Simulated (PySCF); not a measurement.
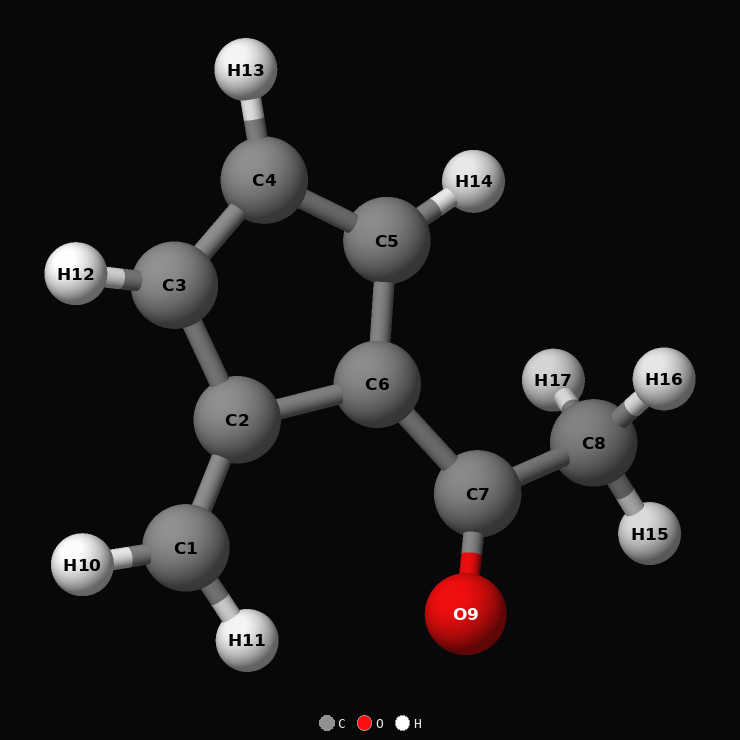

State: charge +1, doublet. The computed structure is the end point of a GFN2-xTB optimisation. No frequency run is at hand to confirm it as a minimum. Method: UKS B3LYP, pcH-1 on C H O, non-relativistic (PySCF 2.14.0). Fermi-contact and spin-dipolar terms alone, no spin-orbit part.

Which nucleus has the largest dipolar (anisotropic) hyperfine coupling?

13C at C6: principal values −37.2, −36.7, 73.9 MHz.

List the isotropic and dipolar parts for the nuclei with the largest dipolar parts, one of each equivalent set.

```json
{"atom": "C6", "isotope": "13C", "a_iso (MHz)": "34.0", "dipolar part (MHz)": "−37.2, −36.7, 73.9"}
{"atom": "C3", "isotope": "13C", "a_iso (MHz)": "28.8", "dipolar part (MHz)": "−34.6, −33.8, 68.4"}
{"atom": "O9", "isotope": "17O", "a_iso (MHz)": "−8.9", "dipolar part (MHz)": "−49.2, 21.5, 27.7"}
{"atom": "C4", "isotope": "13C", "a_iso (MHz)": "−1.0", "dipolar part (MHz)": "−12.2, −10.4, 22.6"}
{"atom": "H12", "isotope": "1H", "a_iso (MHz)": "−28.7", "dipolar part (MHz)": "−16.9, −2.7, 19.6"}
{"atom": "C5", "isotope": "13C", "a_iso (MHz)": "−9.9", "dipolar part (MHz)": "−6.7, −5.2, 11.9"}
{"atom": "C7", "isotope": "13C", "a_iso (MHz)": "−23.9", "dipolar part (MHz)": "−11.0, 4.6, 6.4"}
{"atom": "H13", "isotope": "1H", "a_iso (MHz)": "−10.4", "dipolar part (MHz)": "−7.4, −3.1, 10.6"}
```

Run time: the PySCF run behind this (17 atoms in its input) took 1.7 min on one thread of Arm Neoverse V1, with a peak memory of 0.99 GiB. The host was shared with other jobs, which can slow a run.
